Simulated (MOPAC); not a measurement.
**C2H3N (SMILES C#CN) at PM3**

What is the vertical ionisation energy of C2H3N at PM3? 

The calculation is run with MOPAC 23.2.5.

4 further runs of the same task are left out: 4 set aside as unsound or not needed.

## Step 1: The system as given

C2H3N has 6 atoms, charge 0, and is taken as a singlet. As SMILES, `C#CN`. Geometry: optimised at PM3.

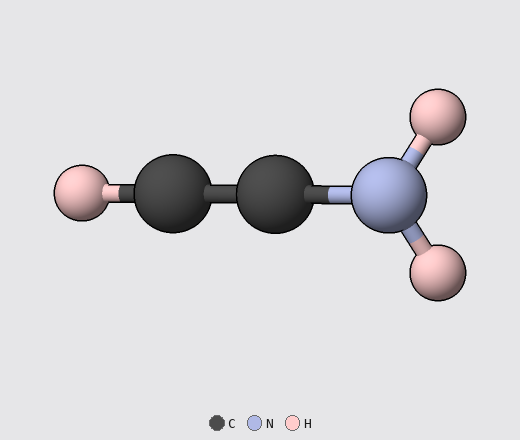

The structure, seen from a chosen angle (carbon dark grey, nitrogen light blue, hydrogen pink).

## Step 2: The harmonic vibrations at PM3

The input, c2h3n.mop:

```
FORCE THERMO(200,600,200) PM3 AUX(PRECISION=6) THREADS=1
job C2H3N

C     -1.162420 +1    -0.473678 +1    -0.722311 +1
C     -0.188713 +1    -0.148891 +1    -0.112620 +1
N      0.946920 +1     0.119514 +1     0.633456 +1
H     -2.030459 +1    -0.757861 +1    -1.267314 +1
H      1.678338 +1     0.412900 +1     0.025552 +1
H      0.739693 +1     0.821961 +1     1.307425 +1
```

On the command line:

```bash
$ mopac c2h3n.mop
```

c2h3n.out:

```text
MOPAC v23.2.5
PM3 CALCULATION RESULTS
[...]
           Empirical Formula: C2 H3 N  =     6 atoms
      MOLECULAR POINT GROUP   :   Cs
[...]
 DIPOLE           X         Y         Z       TOTAL
 POINT-CHG.     0.655     0.032    -0.000     0.656
 HYBRID        -0.273    -1.310     0.002     1.339
 SUM            0.382    -1.279     0.002     1.335
          GRADIENT NORM =   0.14898
[...]
          ZERO POINT ENERGY      28.650 KCAL/MOL
[...]
 FREQUENCY           409.44         C 2 -- N 3         +32.3% (121.8%)      0.0%
[...]
 FREQUENCY           429.44         C 2 -- N 3         +40.9% (104.5%)      0.0%
[...]
 FREQUENCY          2299.83         C 1 -- C 2         +60.4% ( 97.6%)    100.0%
[...]
 FREQUENCY          3361.90         C 1 -- H 4         +94.4% ( 99.2%)    100.0%
[...]
 FREQUENCY          3414.25         N 3 -- H 6         +49.6% ( 72.9%)     96.9%
[...]
 FREQUENCY          3538.24         N 3 -- H 5         +49.9% ( 68.6%)     98.7%
[...]
   TEMP. (K)   PARTITION FUNCTION   H.O.F.    ENTHALPY  HEAT CAPACITY ENTROPY
                                   KCAL/MOL   CAL/MOLE    CAL/K/MOL  CAL/K/MOL
 298.00  VIB.     0.1401D+01                   504.0698     4.9687     2.3613
         ROT.     0.5473D+04                   888.2803     2.9808    20.0857
         INT.     0.7666D+04                  1392.3501     7.9495    22.4471
         TRA.     0.2543D+27                  1480.4672     4.9680    37.0619
         TOT.                       51.453    2872.8172    12.9175    59.5089
 200.00  VIB.     0.1113D+01                   139.8880     2.4757     0.9125
         ROT.     0.3009D+04                   596.1613     2.9808    18.8970
[...]
           FORCE CONSTANT IN CARTESIAN COORDINATES (Millidynes/A)
    ATOM   CHEMICAL       X               Y               Z
   NUMBER   SYMBOL  FORCE CONSTANT  FORCE CONSTANT  FORCE CONSTANT
      1       C       23.619960        1.108858        1.287455
      2       C       24.439423        1.402022        1.813630
      3       N       10.007435        4.014144        9.560542
      4       H        6.061208        0.287447        0.329039
      5       H        1.577686        1.393544        5.078122
      6       H        1.578215        1.406229        5.064907
[...]
 * JOB ENDED NORMALLY *
[...]
```

Run time: 0.06 s. Hardware: 1 thread of Arm Neoverse N1, shared host.

## Step 3: The doublet cation: a single-point energy at PM3

The input, mol.mop:

```
PM3 DOUBLET 1SCF DISP CHARGE=1 AUX(PRECISION=6) THREADS=1


C     -1.162420 +1    -0.473678 +1    -0.722311 +1
C     -0.188713 +1    -0.148891 +1    -0.112620 +1
N      0.946920 +1     0.119514 +1     0.633456 +1
H     -2.030459 +1    -0.757861 +1    -1.267314 +1
H      1.678338 +1     0.412900 +1     0.025552 +1
H      0.739693 +1     0.821961 +1     1.307425 +1
```

On the command line:

```bash
$ mopac mol.mop
```

mol.out:

```text
MOPAC v23.2.5
PM3 CALCULATION RESULTS
[...]
           Empirical Formula: C2 H3 N  =     6 atoms
      MOLECULAR POINT GROUP   :   Cs
[...]
     SCF FIELD WAS ACHIEVED
[...]
                              SUM =        256.09471 KCAL/MOL = FINAL HEAT OF FORMATION
          TOTAL ENERGY            =       -434.68745 EV
          ELECTRONIC ENERGY       =      -1132.51816 EV
          CORE-CORE REPULSION     =        697.83071 EV
          COSMO AREA              =         81.63 SQUARE ANGSTROMS
          COSMO VOLUME            =         62.90 CUBIC ANGSTROMS
          IONIZATION POTENTIAL    =         17.166741 EV
          ALPHA SOMO LUMO (EV)    =        -17.167 -4.945
          BETA  SOMO LUMO (EV)    =        -17.741 -8.483
          NO. OF ALPHA ELECTRONS  =          8
          NO. OF BETA  ELECTRONS  =          7
          MOLECULAR WEIGHT        =         41.0524         POINT GROUP:  Cs
[...]
                             CARTESIAN COORDINATES
   1    C       -1.162420000    -0.473678000    -0.722311000
   2    C       -0.188713000    -0.148891000    -0.112620000
   3    N        0.946920000     0.119514000     0.633456000
   4    H       -2.030459000    -0.757861000    -1.267314000
   5    H        1.678338000     0.412900000     0.025552000
   6    H        0.739693000     0.821961000     1.307425000
           Empirical Formula: C2 H3 N  =     6 atoms
      MOLECULAR POINT GROUP   :   Cs
[...]
              NET ATOMIC CHARGES AND DIPOLE CONTRIBUTIONS
  ATOM NO.   TYPE          CHARGE      No. of ELECS.   s-Pop       p-Pop
    1          C           0.278641        3.7214     1.21073     2.51063
    2          C          -0.466261        4.4663     1.23148     3.23478
    3          N           0.860492        4.1395     1.19232     2.94719
    4          H           0.225526        0.7745     0.77447
    5          H           0.050794        0.9492     0.94921
    6          H           0.050807        0.9492     0.94919
 DIPOLE           X         Y         Z       TOTAL
 POINT-CHG.     1.472     0.297     0.984     1.795
 HYBRID         0.010     0.429    -0.130     0.449
 SUM            1.482     0.726     0.854     1.858
[...]
                    (S**2)  =    0.799050
[...]
 * JOB ENDED NORMALLY *
[...]
```

It took 0.04 s on 1 thread of Arm Neoverse N1, shared host.

## Step 4: Summary of results

Level: PM3.

```
                                          quantity           value
                     run 2, PM3: heat of formation   51.5 kcal/mol
            run 2, PM3: lowest harmonic wavenumber        409 cm⁻¹
           run 2, PM3: highest harmonic wavenumber       3538 cm⁻¹
                     run 2, PM3: zero-point energy    119.9 kJ/mol
                      doublet cation: total energy    -15.97447 Eh
        doublet cation: HOMO energy (over α and β)       -17.17 eV
        doublet cation: LUMO energy (over α and β)        -8.48 eV
                 doublet cation: heat of formation  256.1 kcal/mol
                              doublet cation: ⟨S²⟩           0.799
vertical ionisation energy (to the doublet cation)        8.874 eV
```

In words: Removing an electron at fixed nuclei costs 8.87 eV (205 kcal/mol). All 12 modes (run 2, PM3) are real, so the shape is a minimum at this level.
